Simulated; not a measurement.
# triplet C4H9Br: levels of theory compared

Aim: a comparison of 6 runs (UHF/6-31G*, U-r2SCAN0/6-31G*, U-wB97X/6-31G*, UB2PLYP/6-31G*, UBLYP/6-31G*, RPA@PBE/6-31G*) of triplet C4H9Br. 

Program for the calculation: unnamed code.

42 further runs of the same task are left out: 42 set aside as unsound or not needed. Runs told in other sessions of the task aren't counted.

## (1) Starting point

C4H9Br has 14 atoms, charge 0, and is taken as a triplet. SMILES of the parent species: `CCCCBr`. The shape is that of a PBE0-D4/def2-TZVP optimisation. This is one conformer, not always the lowest. That shape belongs to the parent species and isn't relaxed for this state.

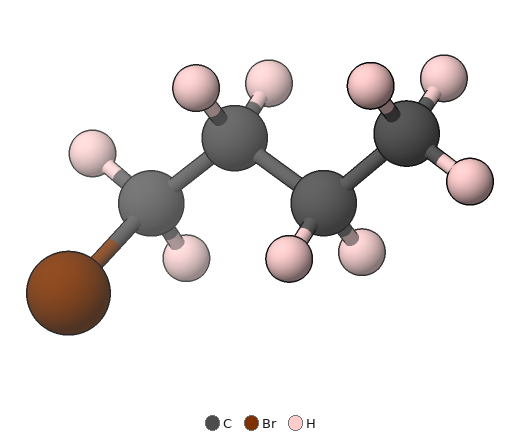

Viewed from a chosen angle; carbon dark grey, bromine brown, hydrogen pink.

## (2) A single-point energy at UHF/6-31G(d) (spherical functions) (run 1)

The input, molecule.yaml:

```yaml
crystal:
  periodic: [false, false, false]
  atoms:
    - symbol: C
      position_ang: [-1.516500, 0.760050, 0.991960]
    - symbol: C
      position_ang: [-0.650650, 0.363290, -0.190420]
    - symbol: C
      position_ang: [0.578470, -0.424140, 0.228600]
    - symbol: C
      position_ang: [1.459110, -0.870240, -0.912380]
    - symbol: Br
      position_ang: [2.304120, 0.629030, -1.836590]
    - symbol: H
      position_ang: [-1.867060, -0.118230, 1.541580]
    - symbol: H
      position_ang: [-0.959630, 1.387090, 1.693700]
    - symbol: H
      position_ang: [-2.395290, 1.322980, 0.670930]
    - symbol: H
      position_ang: [-0.334750, 1.256960, -0.736500]
    - symbol: H
      position_ang: [-1.237300, -0.236170, -0.896350]
    - symbol: H
      position_ang: [1.172270, 0.156930, 0.941720]
    - symbol: H
      position_ang: [0.263390, -1.333560, 0.758370]
    - symbol: H
      position_ang: [0.898830, -1.401790, -1.680720]
    - symbol: H
      position_ang: [2.285010, -1.492170, -0.573910]
basis:
  gaussian:
    orbitals: 6-31G_st_-spherical.json
magnetization:
  spin_polarized: true
  initial_magnetization: 2
hamiltonian:
  xc: hf
accuracy: high
output: {orbitals: {seedname: orbitals}}
```

The basis set 6-31G* is read from a file made from the Basis Set Exchange's data (not shown).

Run with:

```
$ dft run molecule.yaml --threads 1 --pin off --max-ram 3480MiB --events-out events.jsonl --progress --plain --runs-dir runs
```

The program printed:

```text
Warning: RAYON_NUM_THREADS=1 ignored (pool sized by the plan → 1); use --threads N
Functional definition: HF
  name "HF"
  exchange = exact_x
  correlation = 0
2548 factors; integrals over basis functions are off by at most 1.3e-8 eV
mean field evaluation 1: about -74245.8501 eV, gradient 2.0e1 eV
mean field evaluation 2: about -74245.9742 eV, gradient 2.0e1 eV
mean field evaluation 4: about -74249.1110 eV, gradient 3.3e0 eV
mean field evaluation 8: about -74249.3016 eV, gradient 2.3e-1 eV
mean field evaluation 16: about -74249.3031 eV, gradient 3.4e-5 eV
mean field evaluation 32: about -74249.2815 eV, gradient 5.1e-2 eV
mean field evaluation 64: about -74248.6556 eV, gradient 2.5e0 eV
mean field evaluation 96: about -74247.9297 eV, gradient 8.5e-1 eV
mean field evaluation 128: about -74249.2547 eV, gradient 4.3e-2 eV
mean field evaluation 160: about -74249.3030 eV, gradient 5.4e-3 eV
mean field -74249.30308892 eV, -2728.6115605325 hartree, gradient 2.2e-8 eV, S^2 2.016365; 3 other end points of the search recorded, 0 dependent functions left out
reference -74249.30308892 eV, -2728.6115605325 hartree; 35, 33 occupied and 71, 73 virtual orbitals, 2548 factors
Total energy: -74249.30308892 eV, -2728.6115605325 hartree
```

Wall time 17 s (1 thread of Intel Xeon 6975P-C (Granite Rapids), shared host); peak memory 0.59 GiB.

## (3) The energy at U-r2SCAN0/6-31G(d) (spherical functions) (run 2)

The input, job.yaml:

```yaml
crystal:
  periodic: [false, false, false]
  atoms:
    - symbol: C
      position_ang: [-1.516500, 0.760050, 0.991960]
    - symbol: C
      position_ang: [-0.650650, 0.363290, -0.190420]
    - symbol: C
      position_ang: [0.578470, -0.424140, 0.228600]
    - symbol: C
      position_ang: [1.459110, -0.870240, -0.912380]
    - symbol: Br
      position_ang: [2.304120, 0.629030, -1.836590]
    - symbol: H
      position_ang: [-1.867060, -0.118230, 1.541580]
    - symbol: H
      position_ang: [-0.959630, 1.387090, 1.693700]
    - symbol: H
      position_ang: [-2.395290, 1.322980, 0.670930]
    - symbol: H
      position_ang: [-0.334750, 1.256960, -0.736500]
    - symbol: H
      position_ang: [-1.237300, -0.236170, -0.896350]
    - symbol: H
      position_ang: [1.172270, 0.156930, 0.941720]
    - symbol: H
      position_ang: [0.263390, -1.333560, 0.758370]
    - symbol: H
      position_ang: [0.898830, -1.401790, -1.680720]
    - symbol: H
      position_ang: [2.285010, -1.492170, -0.573910]
basis:
  gaussian: {orbitals: 6-31G_st_-spherical.json}
magnetization: {spin_polarized: true, initial_magnetization: 2}
hamiltonian: {xc: {name: r2SCAN0}}
accuracy: high
output: {orbitals: {seedname: orbitals}}
```

The basis set 6-31G* is read from a file made from the Basis Set Exchange's data (not shown).

Run with:

```
$ dft run job.yaml --threads 1 --pin off --max-ram 3480MiB --events-out events.jsonl --progress --plain --runs-dir runs
```

The program printed:

```text
Warning: RAYON_NUM_THREADS=1 ignored (pool sized by the plan → 1); use --threads N
Functional definition: r2SCAN0
  name "r2SCAN0"
  parameter a = 0.25
  parameter k0 = 0.174
  parameter k1 = 0.065
  parameter a1 = 4.9479
  exchange = (1 - a)*r2scan_x(k0 = k0, k1 = k1, a1 = a1) + a*exact_x
  correlation = r2scan_c
2548 factors; integrals over basis functions are off by at most 1.3e-8 eV
mean field evaluation 1: about -74316.6775 eV, gradient 3.6e1 eV
mean field evaluation 2: about -74304.7606 eV, gradient 5.4e1 eV
mean field evaluation 4: about -74323.2764 eV, gradient 3.9e0 eV
mean field evaluation 8: about -74323.7523 eV, gradient 3.5e-1 eV
mean field evaluation 16: about -74323.7535 eV, gradient 2.0e-2 eV
mean field evaluation 32: about -74323.7543 eV, gradient 2.7e-3 eV
mean field evaluation 64: about -74323.6522 eV, gradient 3.0e0 eV
mean field -74323.75433516 eV, -2731.3475933671 hartree, gradient 5.9e-8 eV, S^2 2.007295; 4 other end points of the search recorded, 0 dependent functions left out
reference -74323.75433642 eV, -2731.3475934134 hartree; 35, 33 occupied and 71, 73 virtual orbitals, 2548 factors
Total energy: -74323.75433642 eV, -2731.3475934134 hartree
```

Wall time 73 s (1 thread of Intel Xeon 6975P-C (Granite Rapids), shared host); peak memory 0.93 GiB.

## (4) The energy at U-wB97X/6-31G(d) (spherical functions) (run 3)

The input, run.yaml:

```yaml
crystal:
  periodic: [false, false, false]
  atoms:
    - {symbol: C, position_ang: [-1.516500, 0.760050, 0.991960]}
    - {symbol: C, position_ang: [-0.650650, 0.363290, -0.190420]}
    - {symbol: C, position_ang: [0.578470, -0.424140, 0.228600]}
    - {symbol: C, position_ang: [1.459110, -0.870240, -0.912380]}
    - {symbol: Br, position_ang: [2.304120, 0.629030, -1.836590]}
    - {symbol: H, position_ang: [-1.867060, -0.118230, 1.541580]}
    - {symbol: H, position_ang: [-0.959630, 1.387090, 1.693700]}
    - {symbol: H, position_ang: [-2.395290, 1.322980, 0.670930]}
    - {symbol: H, position_ang: [-0.334750, 1.256960, -0.736500]}
    - {symbol: H, position_ang: [-1.237300, -0.236170, -0.896350]}
    - {symbol: H, position_ang: [1.172270, 0.156930, 0.941720]}
    - {symbol: H, position_ang: [0.263390, -1.333560, 0.758370]}
    - {symbol: H, position_ang: [0.898830, -1.401790, -1.680720]}
    - {symbol: H, position_ang: [2.285010, -1.492170, -0.573910]}
basis:
  gaussian:
    orbitals: 6-31G_st_-spherical.json
hamiltonian:
  xc: {name: wB97X}
magnetization:
  spin_polarized: true
  initial_magnetization: 2
accuracy: high
output:
  orbitals: {seedname: orbitals}
```

The basis set 6-31G* is read from a file made from the Basis Set Exchange's data (not shown).

Run with:

```
$ dft run run.yaml --threads 1 --pin off --max-ram 3480MiB --events-out events.jsonl --progress --plain --runs-dir runs
```

The program printed, cut to the lines that bear on the results:

```text
Warning: RAYON_NUM_THREADS=1 ignored (pool sized by the plan → 1); use --threads N
Functional definition: wB97X
  name "wB97X"
[...]
      + exact_x_lr(omega)
[...]
      + integral(e_c_pw_opposite_spin*poly(b97_u_opposite, 1, cos1, cos2, cos3, cos4))
2548 factors; integrals over basis functions are off by at most 1.3e-8 eV
416 factors; integrals over basis functions are off by at most 2.1e-9 eV
[...]
mean field -74327.05189007 eV, -2731.4687762747 hartree, gradient 6.3e-8 eV, S^2 2.005245; 4 other end points of the search recorded, 0 dependent functions left out
reference -74327.05188775 eV, -2731.4687761896 hartree; 35, 33 occupied and 71, 73 virtual orbitals, 2548 factors
Total energy: -74327.05188775 eV, -2731.4687761896 hartree
```

Wall time 2.8 min (1 thread of Intel Xeon 6975P-C (Granite Rapids), shared host); peak memory 1.4 GiB.

Runs 4 to 5 aren't shown in full; the table further down has their settings and results.

## (5) A single-point energy at RPA@PBE/6-31G(d) (spherical functions) (run 6)

The input, in.yaml:

```yaml
crystal:
  periodic: [false, false, false]
  atoms:
    - {symbol: C, position_ang: [-1.516500, 0.760050, 0.991960]}
    - {symbol: C, position_ang: [-0.650650, 0.363290, -0.190420]}
    - {symbol: C, position_ang: [0.578470, -0.424140, 0.228600]}
    - {symbol: C, position_ang: [1.459110, -0.870240, -0.912380]}
    - {symbol: Br, position_ang: [2.304120, 0.629030, -1.836590]}
    - {symbol: H, position_ang: [-1.867060, -0.118230, 1.541580]}
    - {symbol: H, position_ang: [-0.959630, 1.387090, 1.693700]}
    - {symbol: H, position_ang: [-2.395290, 1.322980, 0.670930]}
    - {symbol: H, position_ang: [-0.334750, 1.256960, -0.736500]}
    - {symbol: H, position_ang: [-1.237300, -0.236170, -0.896350]}
    - {symbol: H, position_ang: [1.172270, 0.156930, 0.941720]}
    - {symbol: H, position_ang: [0.263390, -1.333560, 0.758370]}
    - {symbol: H, position_ang: [0.898830, -1.401790, -1.680720]}
    - {symbol: H, position_ang: [2.285010, -1.492170, -0.573910]}
basis:
  gaussian:
    orbitals: 6-31G_st_-spherical.json
magnetization:
  spin_polarized: true
  initial_magnetization: 2
hamiltonian:
  xc: pbe
correlation:
  method: rpa
  frozen_orbitals: {Br: 9, C: 1, H: 0}
accuracy: high
```

The basis set 6-31G* is read from a file made from the Basis Set Exchange's data (not shown).

Run with:

```
$ dft run in.yaml --threads 1 --pin off --max-ram 3480MiB --events-out events.jsonl --progress --plain --runs-dir runs
```

The program printed, cut to the lines that bear on the results:

```text
Warning: RAYON_NUM_THREADS=1 ignored (pool sized by the plan → 1); use --threads N
Functional definition: PBE
  name "PBE"
[...]
2548 factors; integrals over basis functions are off by at most 1.3e-8 eV
[...]
mean field -74310.70277984 eV, -2730.8679575555 hartree, gradient 5.4e-8 eV, S^2 2.002148; 8 other end points of the search recorded, 0 dependent functions left out
13 core orbitals not correlated: weight in the atoms' cores, before any rotation towards them, 1.000 or more for the frozen orbitals, at most 0.000 for the correlated occupied ones
reference -74247.85339149 eV, -2728.5582851348 hartree; 22, 20 occupied and 71, 73 virtual orbitals, 2548 factors
Total energy: -74280.93626017 eV, -2729.7740581342 hartree
```

Wall time 50 s (1 thread of Intel Xeon 6975P-C (Granite Rapids), shared host); peak memory 0.76 GiB.

## (6) All runs side by side

```csv
run,level,frozen core orbitals,energy (Eh),HOMO energy (eV),⟨S²⟩,wall time
1,UHF/6-31G* (spherical functions),–,-2728.611561,-5.05,2.016,17 s
2,U-r2SCAN0/6-31G* (spherical functions),–,-2731.347593,-2.41,2.007,73 s
3,U-wB97X/6-31G* (spherical functions),–,-2731.468776,-4.29,2.005,2.8 min
4,UB2PLYP/6-31G* (spherical functions),13,-2730.868061,-3.17,2.007,44 s
5,UBLYP/6-31G* (spherical functions),–,-2731.396846,-0.71,2.002,20 s
6,RPA@PBE/6-31G* (spherical functions),13,-2729.774058,–,2.002,50 s
```

## (7) Summary of results

```
                                quantity           value
                     run 6: total energy  -2729.77406 Eh
 run 6: RPA correlation energy (valence)     -1215.8 mEh
run 6: ⟨S²⟩ of the reference determinant           2.002
```

In words: Totals of different functionals can't be ranked against each other. All runs together took 6.2 min, the longest 2.8 min.
